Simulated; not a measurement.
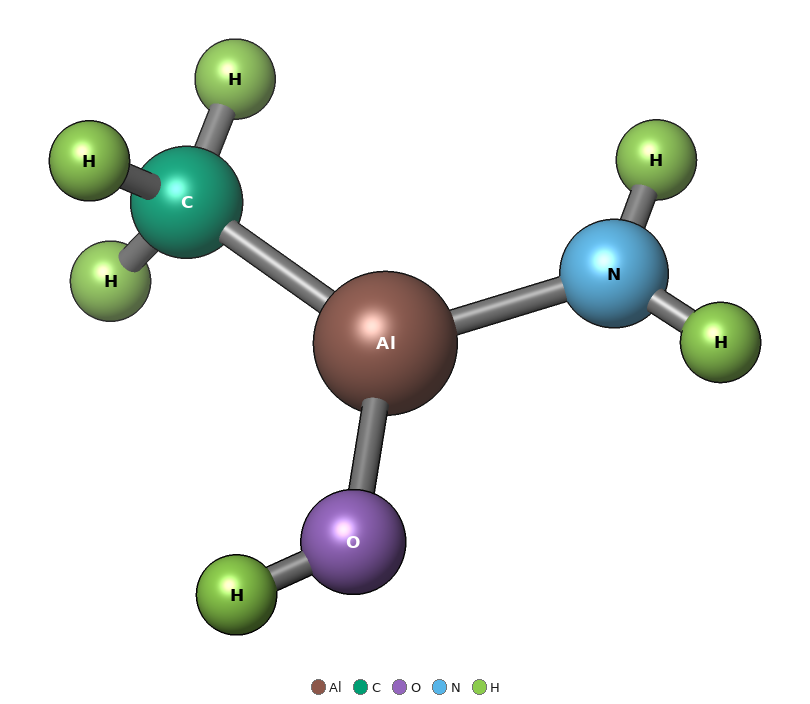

The picture shows a molecular structure as a ball-and-stick model. Every bond is drawn as one stick, whatever its order.

Identify the structure.

The molecule is CH6AlNO. The point group is Cs. Coordination: 1 Al trigonal planar; 1 C tetrahedral; 1 O bent; 1 N trigonal planar.

The parts below concern this one geometry. Atoms keep their numbers from picture to picture. The computed structure is the end point of a PBE0-D4/def2-TZVP optimisation.

Shape

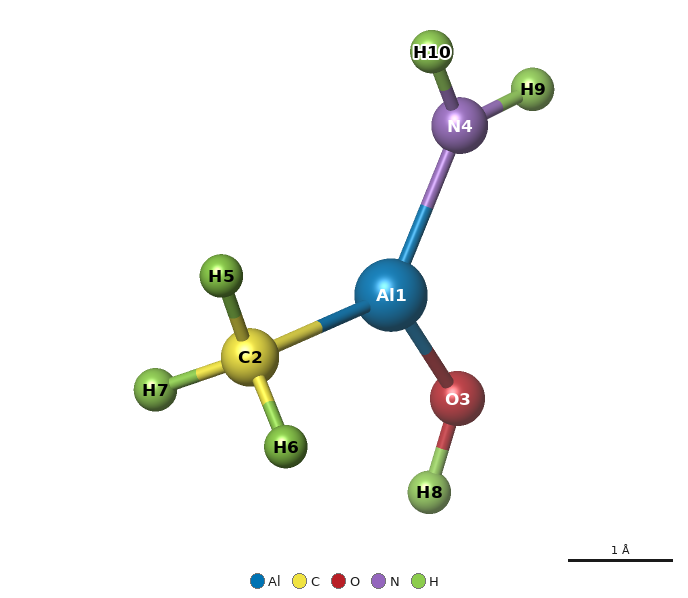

Numbered structure.

Give the bond lengths.

| bond | length (Å) |
| --- | --- |
| Al1–C2 | 1.947 |
| Al1–O3 | 1.702 |
| Al1–N4 | 1.765 |
| C2–H5 | 1.093 |
| C2–H6 | 1.094 |
| C2–H7 | 1.094 |
| O3–H8 | 0.954 |
| N4–H9 | 1.007 |
| N4–H10 | 1.006 |

Dipole moment

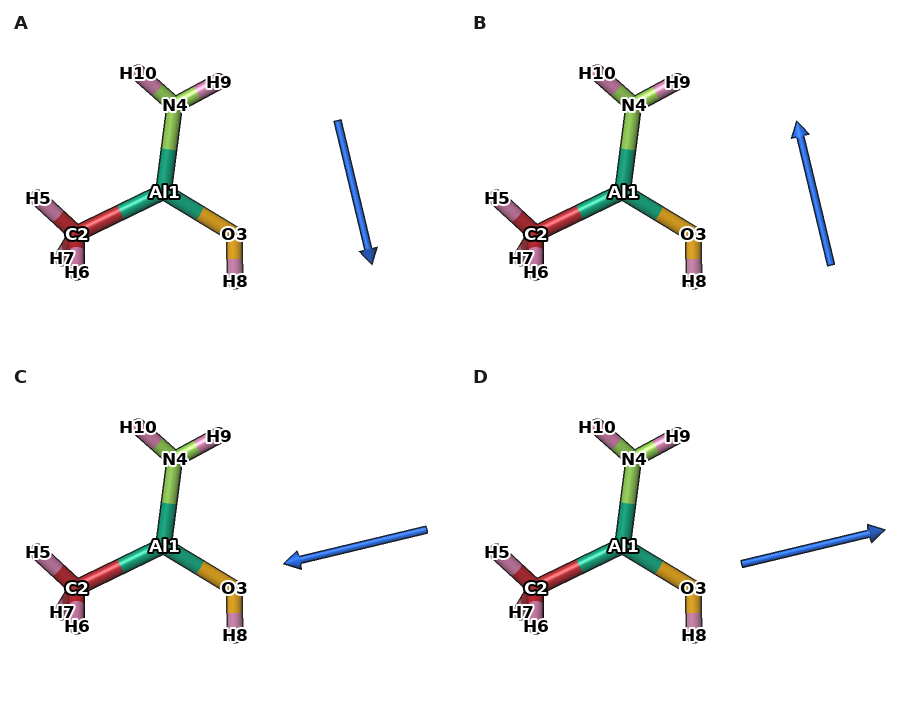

The same molecule four times, each with an arrow. Method: RKS PBE0-D4/def2-TZVP.

> Which arrow points along the dipole moment, from the negative to the positive end?

C. The dipole moment is 1.02 D; it points from the side of H9 to the side of H5 (the outermost atoms at the two ends).

Vibrations

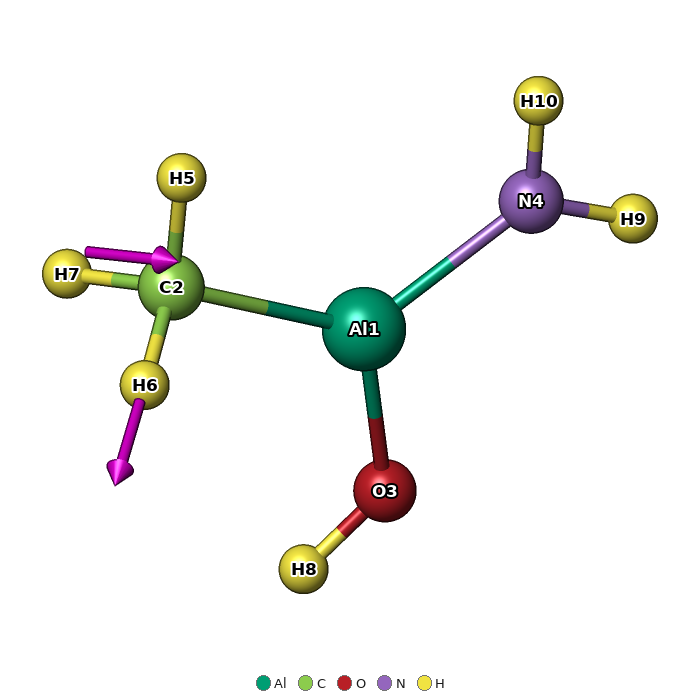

The arrows show one normal mode. Harmonic vibrations computed with RKS PBE0-D4/def2-TZVP at a stationary point of the same level.

> What kind of motion is it?

Mostly out-of-phase stretching of 2 C–H bonds.

> At what wavenumber does it lie?

3117 cm⁻¹; it is mode 20 of 24 counted from the lowest.

Charges

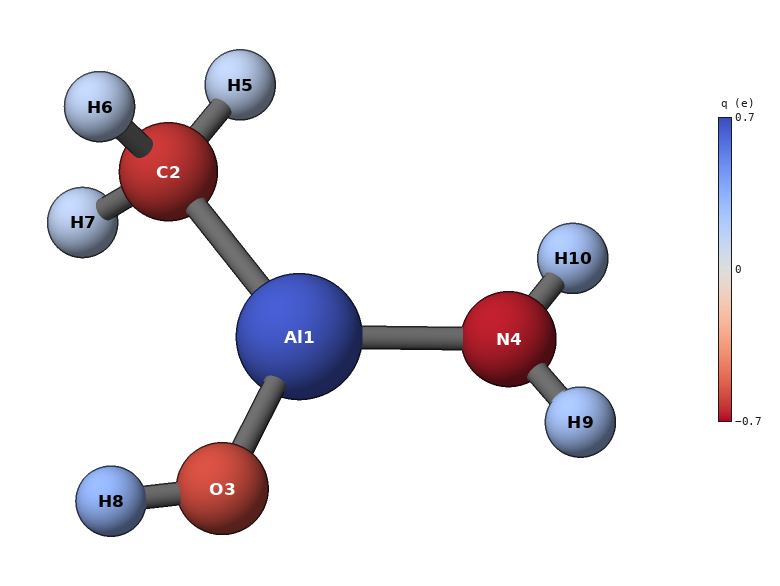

Atoms are coloured by their Mulliken charges. Method: RKS PBE0-D4/def2-TZVP.

List the Mulliken charges.

```json
{"atom": "Al1", "value (e)": "0.65"}
{"atom": "C2", "value (e)": "−0.62"}
{"atom": "O3", "value (e)": "−0.57"}
{"atom": "N4", "value (e)": "−0.66"}
{"atom": "H5", "value (e)": "0.14"}
{"atom": "H6", "value (e)": "0.14"}
{"atom": "H7", "value (e)": "0.14"}
{"atom": "H8", "value (e)": "0.31"}
{"atom": "H9", "value (e)": "0.24"}
{"atom": "H10", "value (e)": "0.23"}
```

Mulliken values depend strongly on the basis set and can even reverse the polarity of a bond.

Wall-clock times with 10 atoms in the input: PBE0-D4/def2-TZVP relaxation, 19 s; PBE0-D4/def2-TZVP vibrational analysis, 38 s. They ran on 8 threads of Arm Neoverse V2. Launch command: `dft run in.yaml --threads 8 --pin off --events-out ev --progress --plain --max-ram 19148MiB`. The times give a sense of scale, and aren't a controlled comparison. The hosts were shared, and the program was a development build.
